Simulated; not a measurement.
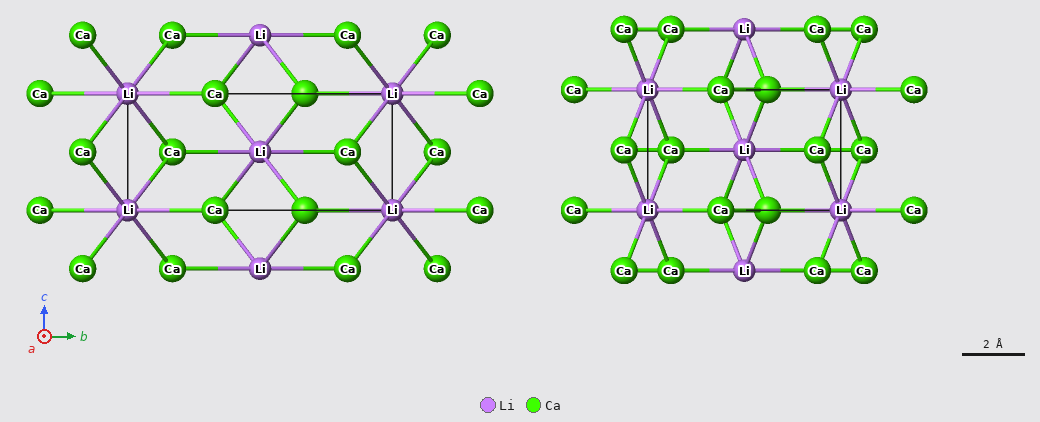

Two geometries of crystalline LiCa2 (built on the marcasite_58 type) (coarse preliminary run), drawn at one scale. One is the start of a relaxation, the other its converged end. Style: ball-and-stick. Shown: the cell of the calculation, along the a axis.

Computed with DFT PBE, scalar-relativistic, plane waves, PAW. Settings: plane-wave cutoff 420 eV; k-point mesh 4 × 4 × 4; occupations gaussian; smearing width 0.1 eV; no spin polarisation; cell and atoms relaxed; force threshold 0.04 eV/Å; at most 70 steps.

Which geometry has the lower energy?

The left one is the relaxed one. Case: marcasite type (Pnnm, No. 58). The largest moves relative to the cell, 0.44 Å, are those of Ca atoms. Li stays in place. Cell: a 5.125 → 6.891 Å (+34.5 %), b 6.255 → 8.572 Å (+37.1 %), c 3.905 → 3.778 Å (−3.3 %). Volume +78.3 %. Among the contacts that change: Ca–Ca 3.425 → 5.281 Å, Ca–Ca 2.554 → 3.822 Å, Ca–Li 2.597 → 3.246 Å, Ca–Li 2.582 → 3.093 Å. Near contacts open: Ca–Ca (2.55 → 3.82 Å). Among the angles between lasting bonds that change: Ca–Li–Ca 82.5° → 108.8°, Ca–Li–Ca 97.5° → 71.2°, Li–Ca–Li 97.5° → 71.2°. The space group stays Pnnm (No. 58). After 11 accepted moves (13 points after the start) the energy has fallen by 5.894 eV per cell of the calculation. Largest force component: 1.2 eV/Å at the start, 0.0076 eV/Å at the end. Pressure: 21.36 GPa at the start and 0.04 GPa at the end. At 2 points the geometry stayed and the basis and grid were re-selected for the new cell (energy shift of 0.233 eV per cell of the calculation at most each time). Cost: 3 min on 1 thread of Intel(R) Xeon(R) Platinum 8259CL CPU @ 2.50GHz (Skylake/Cascade Lake), on a shared host, peak memory 0.56 GiB.

Limits of the set-up: the k-point mesh may be coarse for a cell with partly filled bands.
